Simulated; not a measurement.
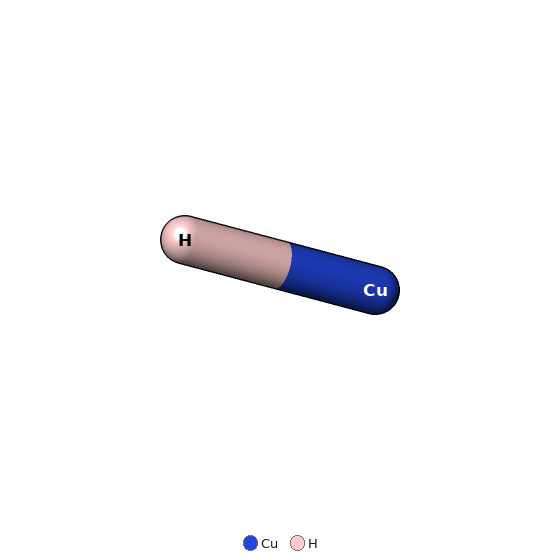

Starting geometry of the run.

Input:

```yaml
crystal:
  periodic: [false, false, false]
  atoms:
    - {symbol: Cu, position_ang: [-0.630596, 0.228270, -0.318784]}
    - {symbol: H, position_ang: [0.630596, -0.228270, 0.318784]}
basis:
  gaussian: {orbitals: "6-31G*"}
hamiltonian: {xc: {name: r2SCAN}, dispersion: rvv10}
md: {timestep: 0.5 fs, n_steps: 50, ensemble: nvt_langevin, temperature: 700, initial_velocities: maxwell_boltzmann, friction: 0.01, seed: 337}
```

It was started with:

```sh
dft run in.yaml --threads 2 --pin off --events-out ev --progress --plain --max-ram 32768MiB --backend cpu
```

Result (its end):

```
mean field -44644.34006765 eV, -1640.6492364656 hartree, gradient 5.0e-5 eV, S^2 0.000000; 5 other end points of the search recorded, 0 dependent functions left out
the calculation of the forces begins
reference -44644.34007768 eV, -1640.6492368342 hartree; 15, 15 occupied and 23, 23 virtual orbitals, 410 factors
md step    50: t =    25.00 fs  T =   837.0 K  F+E_penalty+E_count = -44644.34006765 eV  E_kin = 0.216392 eV  (163 SCF iters)
Total energy: -44644.34007768 eV, -1640.6492368342 hartree
Atom 0 at    -0.621388     0.224278    -0.324854 Å, force    -0.232912     0.392633    -0.971938 eV/Å
Atom 1 at    -0.326056    -0.273581     0.907562 Å, force     0.232912    -0.392633     0.971938 eV/Å
Dipole moment:    -0.101327     0.170812    -0.422834 e Å
```

The run converged.

Timing: the run behind this (2 atoms in its input) took 38 s of wall time on 2 threads of AMD EPYC 7R13. The host was shared, so the time is rough. The program was a development build.
